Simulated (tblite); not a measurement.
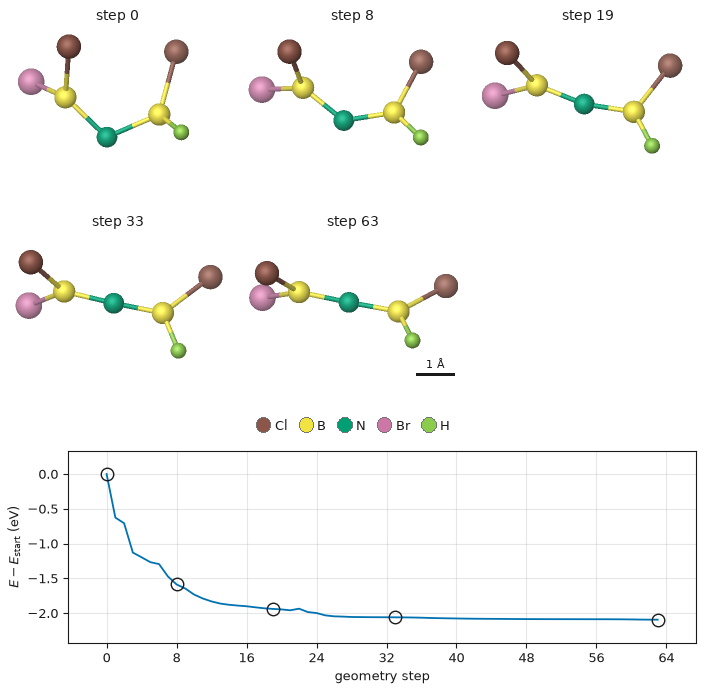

Frames of a relaxation of B₂NHBrCl₂ (multiplicity 2), marked on the history of the run. Style: ball-and-stick. Shown at a tilt.

Level of theory: GFN2-xTB geometry optimisation, gas phase in tblite. 

Q: Describe the path.

A: After 63 geometry steps the energy has fallen by 2.092 eV. The atom that moves furthest after the best rigid fit is a Cl atom (1.23 Å). Largest moves by element: Cl 1.23 Å, N 1.10 Å, Br 0.32 Å, B 0.30 Å, H 0.20 Å. Among the contacts that change: B–N 1.534 → 1.336 Å, B–Cl 1.857 → 1.722 Å, B–Br 2.014 → 1.923 Å, B–Cl 1.824 → 1.737 Å. Bond angles that change, for instance: B–N–B 111.6° → 174.2°, Cl–B–N 119.9° → 127.6°, Cl–B–H 121.9° → 114.5°. Cost: 0.43 s on 1 thread of Arm Neoverse V1, on a shared host. From step 0 to 8: the N atom moves most (0.45 Å), energy −1.586 eV. From step 8 to 19: N and Cl atoms move most (0.47 Å), energy −0.352 eV. From step 19 to 33: a Cl atom moves most (0.33 Å), energy −0.121 eV. From step 33 to 63: the H atom moves most (0.42 Å), energy −0.034 eV.

```
step  E − E(0), eV
   0        0.0000
   1       -0.6255
   2       -0.7068
   3       -1.1280
   4       -1.1962
   5       -1.2659
   6       -1.2941
   7       -1.4700
   8       -1.5860
   9       -1.6453
  10       -1.7315
  13       -1.8612
  16       -1.8996
  18       -1.9286
  21       -1.9577
  24       -1.9970
  27       -2.0482
  30       -2.0564
  32       -2.0578
  35       -2.0612
  38       -2.0709
  41       -2.0771
  43       -2.0798
  46       -2.0824
  49       -2.0844
  52       -2.0852
  55       -2.0858
  57       -2.0863
  60       -2.0889
  63       -2.0924
```
